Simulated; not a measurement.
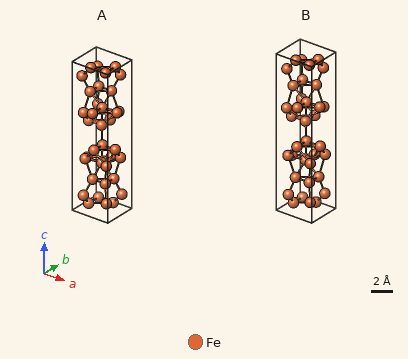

Two geometries of crystalline Fe (built on the alpha-boron_166 type) (coarse preliminary run), drawn at one scale. One is the start of a relaxation, the other its converged end. Style: ball-and-stick. Shown: the conventional cell (3 times the calculation's cell), slightly off an axis. Lengths and directions refer to the drawn axes.

Computed with DFT PBEsol, scalar-relativistic, plane waves, PAW. (plane-wave cutoff 420 eV; k-point mesh 6 × 6 × 6; occupations gaussian; smearing width 0.1 eV; no spin polarisation; cell and atoms relaxed; force threshold 0.04 eV/Å; at most 70 steps)

**Which of the two is the end point?**

Structure B is the relaxed one. Case: alpha-boron type (R-3m, No. 166). The largest moves relative to the cell, 0.11 Å, are those of Fe atoms. The drawn cell changes as follows: a = b 5.877 → 5.862 Å (−0.3 %), c 15.033 → 15.829 Å (+5.3 %); the volume changes by +4.8 %. Some distances before and after: Fe–Fe 2.406 → 2.208 Å, Fe–Fe 2.095 → 2.284 Å, Fe–Fe 2.133 → 2.259 Å, Fe–Fe 2.151 → 2.275 Å. Bond angles that change, for instance: Fe–Fe–Fe 129.2° → 137.3°, Fe–Fe–Fe 115.0° → 109.2°. The space group stays R-3m (No. 166). The energy falls by 236 meV per atom in 5 accepted moves (8 points after the start). The largest force component goes from 4.3 to 0.0058 eV/Å. The pressure goes from 24.26 to 0.04 GPa. The line search rejected the trial step at point 3 of the run. At 2 points the geometry stayed and the basis and grid were re-selected for the new cell (energy shift of 1.4 meV per atom at most each time). The run took of the order of 5 core-minutes on a shared host.
